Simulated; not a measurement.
## Geometry relaxation of CaHf₂ (part 1 of 2)

CaHf₂ (I4/mmm, 3 atoms in the cell), computed with DFT PBE, scalar-relativistic, plane waves, PAW, no spin polarisation.

The structure was built on a prototype by a generator; it need not be a known phase. It belongs to a series of runs on one base structure; here: MoSi2 (C11b) type (I4/mmm, No. 139). Figures and captions count atoms from 1; the log counts them from 0 in places.

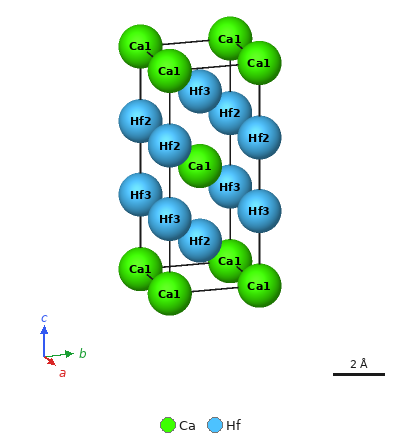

The structure as given in the input (spheres-only view of the cell 2 times as large as that of the calculation, set on its symmetry axes, seen slightly off an axis; atoms are numbered from 1 in the order of the input).

Input file
```yaml
crystal:
  lattice:
    - [-1.8776251624, 1.8776251624, 4.6060492266]
    - [1.8776251624, -1.8776251624, 4.6060492266]
    - [1.8776251624, 1.8776251624, -4.6060492266]
  atoms:
    - { symbol: Ca, position: [0.0, 0.0, 0.0] }
    - { symbol: Hf, position: [0.665, 0.665, 0.0] }
    - { symbol: Hf, position: [0.335, 0.335, 0.0] }
basis:
  ecutwfc: 420
kpoints:
  mp_grid: { grid: [6, 6, 6] }
hamiltonian:
  xc: pbe
scf:
  occupations: { method: gaussian, width: 0.1 }
  lower_state_search: "off"
output:
  forces: true
  stress: true
  eigenvalues: true
relax:
  adjacent_minimum: "off"
  f_tol: 0.04
  max_steps: 70
  cell: { stress_tol: 0.4 }
```

Launch command:
```bash
dft run input.yaml --threads 1 --pin off --max-ram 2560MiB --backend cpu --events-out ev --progress --plain --runs-dir out
```

What the program printed
```
basis.fft_grid_basis auto: the FFT boxes are laid along the combinations [[1, 0, 1], [0, 1, 1], [0, 0, 1]] of the cell's own vectors, 3.755, 3.755 and 5.317 Å long. The dense box has 27×27×36 points. Along the cell's own vectors, as sized, it would have 36×36×36, 1.78 times as many. Of the 16 symmetry operations that the crystal satisfies within crystal.symmetry.tolerance (time reversal apart; of a slab, those that keep its plane) the dense box along the cell's own vectors carries 16, and the one as laid loses 12 of those. basis.fft_grid_basis: typed keeps the cell's own vectors: state it where this run's energies or levels are differenced outside the engine with another run's, or held beside a run that keeps those vectors.
Engine: dft, x86_64-unknown-linux-gnu
Pseudopotentials: kind: paw
Pseudopotential: Ca, paw, valence charge 10, recommended cutoff 420 eV (normal), Ca.paw
Pseudopotential: Hf, paw, valence charge 26, recommended cutoff 420 eV (normal), Hf.paw
Functional definition: PBE
  parameter kappa = 0.804
  parameter beta = 0.06672455060314922
  exchange = pbe_x(kappa = kappa, mu = beta*pi^2/3)
  correlation = pbe_c(beta = beta)
Crystal: 3 atoms, lattice volume = 64.954 Å³
Basis set: ecut = 420 eV, 1267 PW (Γ), FFT grids on a1+a3, a2+a3, a3, exchange–correlation on 54×54×72 points (8 copies of the dense FFT grid, shifted against one another)
Bands: 38, of which v1, the nominal top of the filled ones, is band 31 counted from 1 (30 counted from 0)
Symmetry: 16 space group operations
Space group: I4/mmm (ITA 139), of the structure as read, at distance tolerance 4.0e-5 Å
k-points: 30 of 216
Non-local potential: Ca, projectors of the file, l = 0: 3, l = 1: 2, l = 2: 2
Non-local potential: Hf, projectors of the file, l = 0: 3, l = 1: 2, l = 2: 2, l = 3: 3
PAW form: soft (Blöchl's): semilocal exchange-correlation on the pseudo side does not see the compensation charge
PAW one-centre angular grid: Ca, 110 points (default); XC on 64 Gauss nodes
PAW one-centre angular grid: Hf, 590 points (default); XC on 64 Gauss nodes
Initial density: superposition of atomic densities (neutral atoms: chi_scale 0, normalization atom), corrected by the library's trained network
Initial wavefunctions: pseudopotential atomic-orbital guess
Functional: x = pbe(κ = 0.804, μ = 0.2195149727645171), c = pbe(β = 0.06672455060314922)
SCF iter   1: F=—  HF=-33257.272073 eV  |F-HF|=—  |Δ(HF+E_count)|=         —  Δρ=4.22e-3  dr2=1.45e-2  ethr=1.77e-3  ⟨swp⟩=6.9  Hψ=4410  notcnv=0
preconditioner: auto → Kerker (q_TF=auto, 2.707 Å⁻¹)  [metal: Δε(μ)=0.029 eV  Ē_g=17.075 eV  σ=0.100 eV  W_gap=0.16  n_scr=22 (ndim 8)  ℏωp=34.5 eV  f_vac=0.000  D(μ)=5.02/eV (n_scr^D=52)]
SCF iter   2: F=—  HF=-33257.270002 eV  |F-HF|=—  |Δ(HF+E_count)|=   2.07e-3  Δρ=2.61e-3  dr2=7.30e-3  ethr=2.35e-5  ⟨swp⟩=1.3  Hψ=1392  notcnv=0
SCF iter   3: F=—  HF=-33257.268580 eV  |F-HF|=—  |Δ(HF+E_count)|=   1.42e-3  Δρ=6.25e-4  dr2=3.27e-4  ethr=1.18e-5  ⟨swp⟩=2.0  Hψ=1240  notcnv=0
SCF iter   4: F=—  HF=-33257.268526 eV  |F-HF|=—  |Δ(HF+E_count)|=   5.45e-5  Δρ=2.68e-4  dr2=6.26e-5  ethr=5.28e-7  ⟨swp⟩=2.0  Hψ=1672  notcnv=0
SCF iter   5: F=—  HF=-33257.268507 eV  |F-HF|=—  |Δ(HF+E_count)|=   1.87e-5  Δρ=1.71e-4  dr2=2.50e-5  ethr=1.01e-7  ⟨swp⟩=2.0  Hψ=1943  notcnv=0
SCF iter   6: F=—  HF=-33257.268485 eV  |F-HF|=—  |Δ(HF+E_count)|=   2.22e-5  Δρ=4.38e-5  dr2=1.09e-6  ethr=4.03e-8  ⟨swp⟩=2.0  Hψ=2022  notcnv=0
SCF iter   7: F=—  HF=-33257.268485 eV  |F-HF|=—  |Δ(HF+E_count)|=   1.18e-7  Δρ=9.95e-6  dr2=5.21e-8  ethr=1.61e-10  ⟨swp⟩=7.0  Hψ=5917  notcnv=0
SCF iter   8: F=-33257.268485 eV  HF=-33257.268485 eV  |F-HF|=2.65e-9  |Δ(HF+E_count)|=   2.92e-8  Δρ=3.12e-6  dr2=5.05e-9  ethr=8.41e-11  ⟨swp⟩=4.3  Hψ=3744  notcnv=0
SCF 1 converged in 8 iterations: F = -33257.268485 eV  dr2 = 5.05e-9
  greatest PAW one-centre occupation: 0.998 electrons in one spin orbital (limit 2), on the Hf atom at site 2 (counted from 0), in its partial waves of l = 0
relax step   1: F+E_penalty+E_count = -33257.26848506 eV  Δ(F+E_penalty+E_count) = +0.000e0 eV  max|allowed force component| = 8.169e-1 eV/Å  Δτ_max = 0.0000 Å  P = +12.444 GPa  Ω = 64.954 Å³  (8 SCF iters, dr2 threshold 1.00e-7 eV, accepted)
Crystal: 3 atoms, lattice volume = 72.617 Å³
Basis set: ecut = 420 eV, 1421 PW (Γ), FFT grids on a1+a3, a2+a3, a3, exchange–correlation on 54×54×72 points (8 copies of the dense FFT grid, shifted against one another)
Initial density: handed on by an earlier stage of this run
Initial wavefunctions: those handed on with the density
iter 1 solved again at ethr=4.79e-4 eV; its pass at ethr=3.10e-3 eV (dr2=2.97e-1 eV) is discarded
SCF iter   1: F=—  HF=-33257.810881 eV  |F-HF|=—  |Δ(HF+E_count)|=         —  Δρ=1.19e-2  dr2=3.03e-1  ethr=4.79e-4  ⟨swp⟩=1.0  Hψ=5800  notcnv=0
preconditioner: auto → Kerker (q_TF=auto, 2.657 Å⁻¹)  [metal: Δε(μ)=0.029 eV  Ē_g=17.175 eV  σ=0.100 eV  W_gap=0.16  n_scr=32 (ndim 8)  ℏωp=32.6 eV  f_vac=0.000  D(μ)=5.11/eV (n_scr^D=52)]
SCF iter   2: F=—  HF=-33257.766163 eV  |F-HF|=—  |Δ(HF+E_count)|=   4.47e-2  Δρ=6.40e-3  dr2=9.81e-2  ethr=4.79e-4  ⟨swp⟩=3.0  Hψ=1900  notcnv=0
SCF iter   3: F=—  HF=-33257.753675 eV  |F-HF|=—  |Δ(HF+E_count)|=   1.25e-2  Δρ=2.38e-3  dr2=8.57e-3  ethr=1.58e-4  ⟨swp⟩=2.0  Hψ=1709  notcnv=0
SCF iter   4: F=—  HF=-33257.745198 eV  |F-HF|=—  |Δ(HF+E_count)|=   8.48e-3  Δρ=1.32e-3  dr2=9.39e-4  ethr=1.38e-5  ⟨swp⟩=2.0  Hψ=2075  notcnv=0
SCF iter   5: F=—  HF=-33257.745066 eV  |F-HF|=—  |Δ(HF+E_count)|=   1.32e-4  Δρ=5.54e-4  dr2=2.03e-4  ethr=1.52e-6  ⟨swp⟩=2.0  Hψ=2042  notcnv=0
SCF iter   6: F=—  HF=-33257.744935 eV  |F-HF|=—  |Δ(HF+E_count)|=   1.31e-4  Δρ=1.65e-4  dr2=2.32e-5  ethr=3.28e-7  ⟨swp⟩=2.0  Hψ=2060  notcnv=0
SCF iter   7: F=—  HF=-33257.744936 eV  |F-HF|=—  |Δ(HF+E_count)|=   8.77e-7  Δρ=5.88e-5  dr2=2.86e-6  ethr=3.75e-8  ⟨swp⟩=2.0  Hψ=2064  notcnv=0
SCF iter   8: F=-33257.744931 eV  HF=-33257.744931 eV  |F-HF|=1.00e-7  |Δ(HF+E_count)|=   4.91e-6  Δρ=1.48e-5  dr2=1.17e-7  ethr=4.84e-10  ⟨swp⟩=5.8  Hψ=6426  notcnv=0
SCF 2 converged in 8 iterations: F = -33257.744931 eV  dr2 = 1.17e-7
relax step   2: F+E_penalty+E_count = -33257.74493085 eV  Δ(F+E_penalty+E_count) = -4.764e-1 eV  max|allowed force component| = 3.380e-1 eV/Å  Δτ_max = 0.0801 Å  P = +3.742 GPa  Ω = 72.617 Å³  energy of the carried Pulay correction = -1.130e-3 eV  (8 SCF iters, dr2 threshold 3.00e-7 eV, accepted)
[... from here on the SCF iterations and repeated set-up lines of each step are left out, up to the last step ...]
SCF 3 converged in 8 iterations: F = -33257.900235 eV  dr2 = 5.84e-8
relax step   3: F+E_penalty+E_count = -33257.90023467 eV  Δ(F+E_penalty+E_count) = -1.553e-1 eV  max|allowed force component| = 1.456e-1 eV/Å  Δτ_max = 0.0703 Å  P = +1.530 GPa  Ω = 75.942 Å³  energy of the carried Pulay correction = -1.582e-3 eV  (8 SCF iters, dr2 threshold 3.00e-7 eV, accepted)
SCF 4 converged in 7 iterations: F = -33258.013375 eV  dr2 = 2.51e-7
relax step   4: F+E_penalty+E_count = -33258.01337509 eV  Δ(F+E_penalty+E_count) = -1.131e-1 eV  max|allowed force component| = 2.841e-1 eV/Å  Δτ_max = 0.0323 Å  P = +1.115 GPa  Ω = 77.028 Å³  energy of the carried Pulay correction = -1.725e-3 eV  (7 SCF iters, dr2 threshold 3.00e-7 eV, accepted)
SCF 5 converged in 8 iterations: F = -33258.093174 eV  dr2 = 1.16e-7
relax step   5: F+E_penalty+E_count = -33258.09317401 eV  Δ(F+E_penalty+E_count) = -7.980e-2 eV  max|allowed force component| = 2.304e-1 eV/Å  Δτ_max = 0.0939 Å  P = +1.660 GPa  Ω = 77.864 Å³  energy of the carried Pulay correction = -1.834e-3 eV  (8 SCF iters, dr2 threshold 3.00e-7 eV, accepted)
SCF 6 converged in 7 iterations: F = -33258.123356 eV  dr2 = 6.40e-8
relax step   6: F+E_penalty+E_count = -33258.12335572 eV  Δ(F+E_penalty+E_count) = -3.018e-2 eV  max|allowed force component| = 6.778e-2 eV/Å  Δτ_max = 0.0112 Å  P = +0.096 GPa  Ω = 79.546 Å³  energy of the carried Pulay correction = -2.049e-3 eV  (7 SCF iters, dr2 threshold 3.00e-7 eV, accepted)
SCF 7 converged in 6 iterations: F = -33258.124702 eV  dr2 = 7.86e-8
relax step   7: F+E_penalty+E_count = -33258.12470182 eV  Δ(F+E_penalty+E_count) = -1.346e-3 eV  max|allowed force component| = 6.710e-3 eV/Å  Δτ_max = 0.0081 Å  P = -0.013 GPa  Ω = 79.570 Å³  energy of the carried Pulay correction = -2.052e-3 eV  (6 SCF iters, dr2 threshold 2.87e-7 eV, accepted)
SCF 8 converged in 7 iterations: F = -33258.163971 eV  dr2 = 3.40e-10
relax step   8: F+E_penalty+E_count = -33258.16397087 eV  Δ(F+E_penalty+E_count) = -3.927e-2 eV  max|allowed force component| = 2.494e-3 eV/Å  Δτ_max = 0.0000 Å  P = +0.782 GPa  Ω = 79.570 Å³  stress off target by 2.01e0 GPa  SCF on the basis re-selected at this cell (its energy is not comparable with the rows above)  (7 SCF iters)
SCF 9 converged in 7 iterations: F = -33258.188731 eV  dr2 = 1.09e-7
relax step   9: F+E_penalty+E_count = -33258.18873100 eV  Δ(F+E_penalty+E_count) = -2.476e-2 eV  max|allowed force component| = 4.317e-2 eV/Å  Δτ_max = 0.0060 Å  P = +0.283 GPa  Ω = 80.918 Å³  energy of the carried Pulay correction = -1.651e-4 eV  (7 SCF iters, dr2 threshold 3.00e-7 eV, accepted)
SCF 10 converged in 8 iterations: F = -33258.268460 eV  dr2 = 4.23e-8
relax step  10: F+E_penalty+E_count = -33258.26845999 eV  Δ(F+E_penalty+E_count) = -7.973e-2 eV  max|allowed force component| = 4.043e-1 eV/Å  Δτ_max = 0.0259 Å  P = +0.571 GPa  Ω = 81.076 Å³  energy of the carried Pulay correction = -1.591e-4 eV  (8 SCF iters, dr2 threshold 3.00e-7 eV, accepted)
SCF 11 converged in 9 iterations: F = -33258.374145 eV  dr2 = 1.16e-8
relax step  11: F+E_penalty+E_count = -33258.37414542 eV  Δ(F+E_penalty+E_count) = -1.057e-1 eV  max|allowed force component| = 7.158e-1 eV/Å  Δτ_max = 0.0744 Å  P = -0.211 GPa  Ω = 79.894 Å³  energy of the carried Pulay correction = +3.761e-5 eV  (9 SCF iters, dr2 threshold 3.00e-7 eV, accepted)
SCF 12 converged in 8 iterations: F = -33258.532702 eV  dr2 = 2.39e-7
relax step  12: F+E_penalty+E_count = -33258.53270202 eV  Δ(F+E_penalty+E_count) = -1.586e-1 eV  max|allowed force component| = 2.199e-1 eV/Å  Δτ_max = 0.0393 Å  P = +1.623 GPa  Ω = 78.912 Å³  energy of the carried Pulay correction = +2.013e-4 eV  (8 SCF iters, dr2 threshold 3.00e-7 eV, accepted)
SCF 13 converged in 8 iterations: F = -33258.640244 eV  dr2 = 1.06e-7
relax step  13: F+E_penalty+E_count = -33258.64024373 eV  Δ(F+E_penalty+E_count) = -1.075e-1 eV  max|allowed force component| = 1.978e-1 eV/Å  Δτ_max = 0.0190 Å  P = +1.085 GPa  Ω = 78.759 Å³  energy of the carried Pulay correction = +2.512e-4 eV  (8 SCF iters, dr2 threshold 3.00e-7 eV, accepted)
SCF 14 converged in 7 iterations: F = -33258.727547 eV  dr2 = 3.72e-8
relax step  14: F+E_penalty+E_count = -33258.72754659 eV  Δ(F+E_penalty+E_count) = -8.730e-2 eV  max|allowed force component| = 1.781e-1 eV/Å  Δτ_max = 0.0042 Å  P = +0.480 GPa  Ω = 79.256 Å³  energy of the carried Pulay correction = +2.142e-4 eV  (7 SCF iters, dr2 threshold 3.00e-7 eV, accepted)
SCF 15 converged in 7 iterations: F = -33258.790514 eV  dr2 = 6.66e-8
relax step  15: F+E_penalty+E_count = -33258.79051361 eV  Δ(F+E_penalty+E_count) = -6.297e-2 eV  max|allowed force component| = 3.233e-2 eV/Å  Δτ_max = 0.0099 Å  P = +0.621 GPa  Ω = 78.816 Å³  energy of the carried Pulay correction = +3.034e-4 eV  (7 SCF iters, dr2 threshold 3.00e-7 eV, accepted)
SCF 16 converged in 7 iterations: F = -33258.807051 eV  dr2 = 3.60e-8
relax step  16: F+E_penalty+E_count = -33258.80705092 eV  Δ(F+E_penalty+E_count) = -1.654e-2 eV  max|allowed force component| = 9.187e-2 eV/Å  Δτ_max = 0.0011 Å  P = -0.376 GPa  Ω = 78.842 Å³  energy of the carried Pulay correction = +3.301e-4 eV  (7 SCF iters, dr2 threshold 3.00e-7 eV, accepted)
SCF 17 converged in 6 iterations: F = -33258.808445 eV  dr2 = 7.60e-8
relax step  17: F+E_penalty+E_count = -33258.80844549 eV  Δ(F+E_penalty+E_count) = -1.395e-3 eV  max|allowed force component| = 4.421e-3 eV/Å  Δτ_max = 0.0025 Å  P = +0.009 GPa  Ω = 78.736 Å³  energy of the carried Pulay correction = +3.391e-4 eV  (6 SCF iters, dr2 threshold 3.00e-7 eV, accepted)
SCF 18 converged in 8 iterations: F = -33258.905495 eV  dr2 = 4.47e-11
relax step  18: F+E_penalty+E_count = -33258.90549525 eV  Δ(F+E_penalty+E_count) = -9.705e-2 eV  max|allowed force component| = 2.003e-4 eV/Å  Δτ_max = 0.0000 Å  P = +1.603 GPa  Ω = 78.736 Å³  stress off target by 4.47e0 GPa  SCF on the basis re-selected at this cell (its energy is not comparable with the rows above)  (8 SCF iters)
SCF 19 converged in 7 iterations: F = -33258.953124 eV  dr2 = 4.52e-8
relax step  19: F+E_penalty+E_count = -33258.95312408 eV  Δ(F+E_penalty+E_count) = -4.763e-2 eV  max|allowed force component| = 1.745e-1 eV/Å  Δτ_max = 0.0121 Å  P = +0.826 GPa  Ω = 80.074 Å³  energy of the carried Pulay correction = -1.870e-4 eV  (7 SCF iters, dr2 threshold 3.00e-7 eV, accepted)
SCF 20 converged in 6 iterations: F = -33258.970553 eV  dr2 = 3.52e-8
relax step  20: F+E_penalty+E_count = -33258.97055342 eV  Δ(F+E_penalty+E_count) = -1.743e-2 eV  max|allowed force component| = 6.500e-3 eV/Å  Δτ_max = 0.0011 Å  P = +0.096 GPa  Ω = 80.912 Å³  energy of the carried Pulay correction = -2.957e-4 eV  (6 SCF iters, dr2 threshold 3.00e-7 eV, accepted)
SCF 21 converged in 5 iterations: F = -33258.971636 eV  dr2 = 1.65e-7
relax step  21: F+E_penalty+E_count = -33258.97163588 eV  Δ(F+E_penalty+E_count) = -1.082e-3 eV  max|allowed force component| = 5.621e-3 eV/Å  Δτ_max = 0.0019 Å  P = +0.029 GPa  Ω = 81.133 Å³  energy of the carried Pulay correction = -3.234e-4 eV  (5 SCF iters, dr2 threshold 3.00e-7 eV, accepted)
Basis set: ecut = 420 eV, 1591 PW (Γ), FFT grids on a1+a3, a2+a3, a3, exchange–correlation on 48×48×120 points (8 copies of the dense FFT grid, shifted against one another)
iter 1 solved again at ethr=9.25e-6 eV; its pass at ethr=3.10e-3 eV (dr2=5.74e-3 eV) is discarded
SCF iter   1: F=—  HF=-33258.971954 eV  |F-HF|=—  |Δ(HF+E_count)|=         —  Δρ=6.31e-5  dr2=6.78e-7  ethr=9.25e-6  ⟨swp⟩=1.9  Hψ=5938  notcnv=0
eigensolver tolerance schedule: the retry pair's looser diagonalisation over-reported the residual by 8456.77 of it (diagonalisation noise at an unbounded share of the residual, at the tolerance the schedule requests for it); recorded, not acted on — ethr = c·dr2/N_el stays at c = 1.0e-1
preconditioner: auto → Kerker (q_TF=auto, 2.609 Å⁻¹)  [metal: Δε(μ)=0.048 eV  Ē_g=12.860 eV  σ=0.100 eV  W_gap=0.27  n_scr=22 (ndim 8)  ℏωp=27.3 eV  f_vac=0.000  D(μ)=3.49/eV (n_scr^D=26)]
SCF iter   2: F=—  HF=-33258.972001 eV  |F-HF|=—  |Δ(HF+E_count)|=   4.70e-5  Δρ=3.55e-5  dr2=2.39e-7  ethr=1.09e-9  ⟨swp⟩=3.3  Hψ=3012  notcnv=0
SCF iter   3: F=—  HF=-33258.972001 eV  |F-HF|=—  |Δ(HF+E_count)|=   2.95e-7  Δρ=6.75e-6  dr2=2.57e-8  ethr=3.85e-10  ⟨swp⟩=2.0  Hψ=1745  notcnv=0
SCF iter   4: F=—  HF=-33258.972001 eV  |F-HF|=—  |Δ(HF+E_count)|=   6.28e-9  Δρ=2.95e-6  dr2=8.51e-9  ethr=4.15e-11  ⟨swp⟩=2.0  Hψ=2070  notcnv=0
SCF iter   5: F=—  HF=-33258.972001 eV  |F-HF|=—  |Δ(HF+E_count)|=   2.95e-9  Δρ=1.81e-6  dr2=3.48e-9  ethr=1.37e-11  ⟨swp⟩=2.0  Hψ=1614  notcnv=0
SCF iter   6: F=-33258.972001 eV  HF=-33258.972001 eV  |F-HF|=3.64e-11  |Δ(HF+E_count)|=  4.51e-10  Δρ=3.88e-7  dr2=1.62e-10  ethr=3.10e-12  ⟨swp⟩=4.9  Hψ=4193  notcnv=0
SCF 22 converged in 6 iterations: F = -33258.972001 eV  dr2 = 1.62e-10
relax step  22: F+E_penalty+E_count = -33258.97200110 eV  Δ(F+E_penalty+E_count) = -3.652e-4 eV  max|allowed force component| = 5.593e-3 eV/Å  Δτ_max = 0.0000 Å  P = +0.030 GPa  Ω = 81.133 Å³  stress off target by 8.91e-2 GPa  SCF on the basis re-selected at this cell (its energy is not comparable with the rows above)  (6 SCF iters)
```

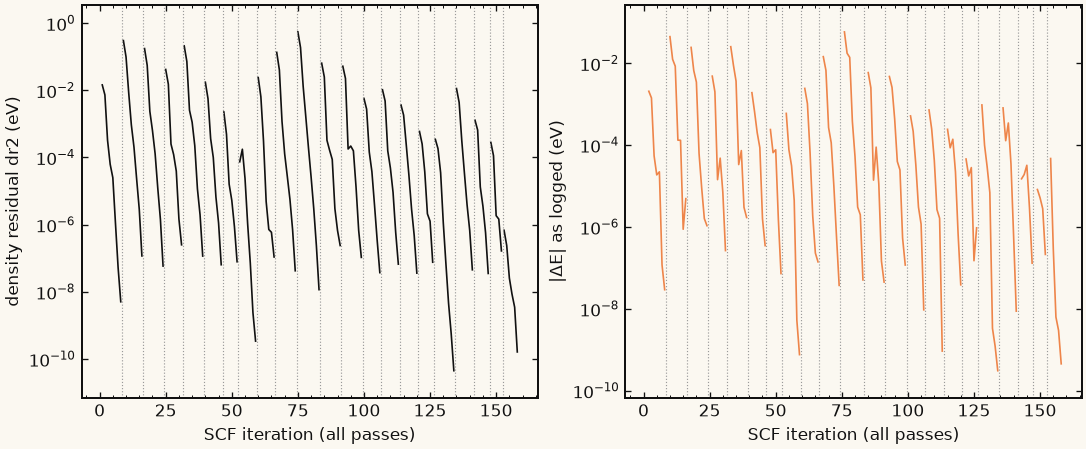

Convergence of the self-consistent field: density residual dr2 and size of the energy change against the SCF iteration. The dotted lines part the SCF passes of the relaxation: geometry steps, rejected trials and re-solves on a re-selected basis. The 22 passes take 5 to 9 iterations each, 158 in all.

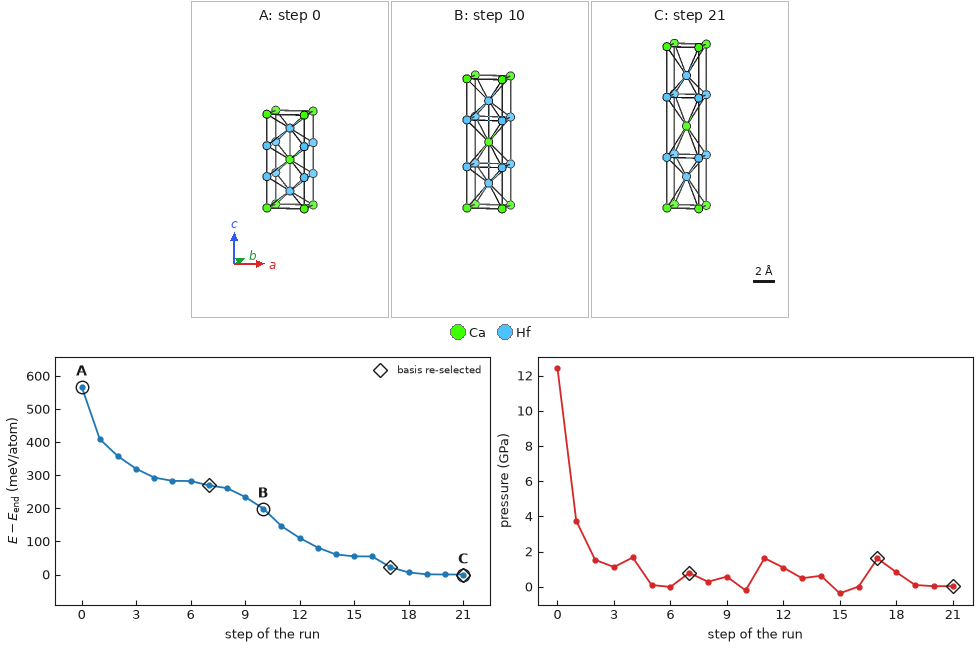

Frames of the relaxation (ball-and-stick view of the cell 2 times as large as that of the calculation, set on its symmetry axes, seen slightly off an axis) above the curves, on which the letters mark them (the first geometry is step 0 here and step 1 in the log).

Timing: the PBE cell relaxation behind this (3 atoms in its input) needed 53 s (wall time) on one thread of Intel Xeon 6975P-C (Granite Rapids), with a peak memory of 0.44 GiB. The host was shared, and the program was a development build.
